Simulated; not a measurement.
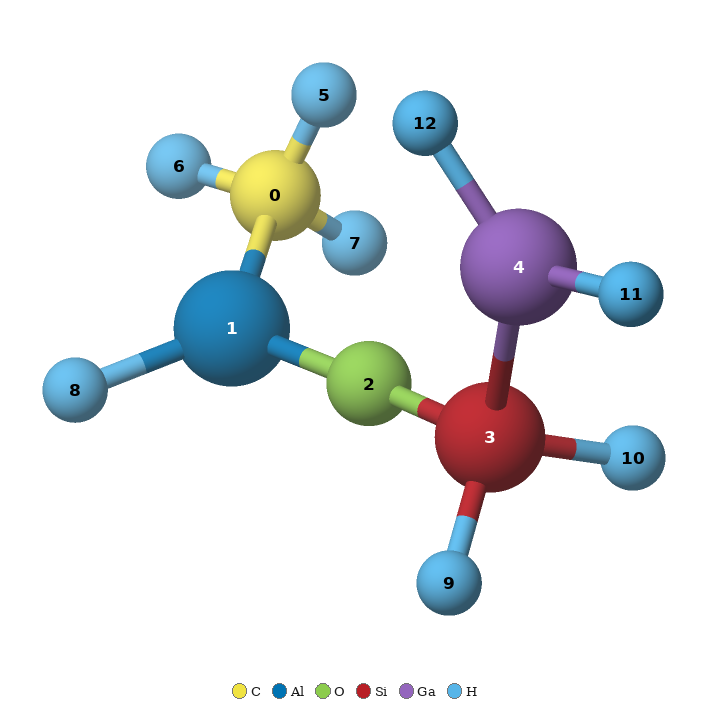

The structure as it stands in the input. Atoms are numbered from 0, in the order of the input.

Input file:

```yaml
crystal:
  periodic: [false, false, false]
  atoms:
    - {symbol: C, position_ang: [-2.832539, -0.405696, 0.224713]}
    - {symbol: Al, position_ang: [-1.120338, -0.862778, 1.018949]}
    - {symbol: O, position_ang: [0.275524, -0.673196, 0.091212]}
    - {symbol: Si, position_ang: [1.697257, -0.455034, -0.671117]}
    - {symbol: Ga, position_ang: [2.542513, 1.793804, -0.402558]}
    - {symbol: H, position_ang: [-2.847183, 0.641500, -0.094462]}
    - {symbol: H, position_ang: [-3.666459, -0.558258, 0.914177]}
    - {symbol: H, position_ang: [-3.021672, -1.006542, -0.670617]}
    - {symbol: H, position_ang: [-0.926618, -1.406827, 2.493384]}
    - {symbol: H, position_ang: [2.706539, -1.432074, -0.158760]}
    - {symbol: H, position_ang: [1.535684, -0.758209, -2.126253]}
    - {symbol: H, position_ang: [3.897698, 2.252544, -1.063842]}
    - {symbol: H, position_ang: [1.759585, 2.870776, 0.445175]}
basis:
  gaussian: {orbitals: "6-31G*"}
hamiltonian: {xc: {name: r2SCAN}}
md: {timestep: 0.5 fs, n_steps: 50, ensemble: nvt_nose_hoover, temperature: 700, initial_velocities: maxwell_boltzmann, seed: 51}
```

It was started with:

```sh
dft run in.yaml --threads 2 --pin off --events-out ev --progress --plain --max-ram 22528MiB --backend cpu
```

Result (its end):

```
mean field -70056.21050561 eV, -2574.5182502763 hartree, gradient 1.8e-5 eV, S^2 0.000000; 1 other end points of the search recorded, 0 dependent functions left out
the calculation of the forces begins
reference -70056.21052635 eV, -2574.5182510382 hartree; 40, 40 occupied and 79, 79 virtual orbitals, 1464 factors
md step    50: t =    25.00 fs  T =   287.4 K  F+E_penalty+E_count = -70056.21050561 eV  E_kin = 0.408680 eV  conserved = -70055.81139491 eV  (29 SCF iters)
Total energy: -70056.21052635 eV, -2574.5182510382 hartree
Atom 0 at    -2.889226    -0.225236     0.266685 Å, force    -0.040736    -0.580789     0.835506 eV/Å
Atom 1 at    -1.143001    -0.888334     0.960763 Å, force    -0.219470    -0.339563    -0.151007 eV/Å
Atom 2 at     0.415452    -0.964057     0.188353 Å, force    -0.381735     0.605163    -0.264572 eV/Å
Atom 3 at     1.696125    -0.321804    -0.635716 Å, force     0.906105    -1.496498    -0.572804 eV/Å
Atom 4 at     2.527346     1.778140    -0.430436 Å, force    -0.080959     1.914751     0.986428 eV/Å
Atom 5 at    -2.947381     0.713784    -0.281659 Å, force    -0.029591     0.217389     0.052165 eV/Å
Atom 6 at    -3.612751    -0.227742     1.150099 Å, force     0.777292     0.116984    -1.076960 eV/Å
Atom 7 at    -3.228758    -1.018530    -0.431837 Å, force    -0.043784     0.178106     0.201654 eV/Å
Atom 8 at    -1.234595    -1.795258     2.274284 Å, force     0.133708     0.150641    -0.034473 eV/Å
Atom 9 at     2.998680    -0.919795    -0.143373 Å, force    -0.293687    -0.233023     0.282259 eV/Å
Atom 10 at     1.912904    -0.678849    -2.096754 Å, force    -0.689109    -0.157684     0.250057 eV/Å
Atom 11 at     4.071958     2.161734    -0.634912 Å, force    -0.481971    -0.189193    -0.186305 eV/Å
Atom 12 at     1.619287     2.889302     0.360433 Å, force     0.443938    -0.186282    -0.321949 eV/Å
Dipole moment:    -0.368039     0.060429    -0.135486 e Å
```

Self-consistency was reached.

The calculation behind this (13 atoms in its input) took 3.7 min (wall time) on 2 threads of AMD EPYC 7R13. The host was shared with other jobs. The program was a development build.
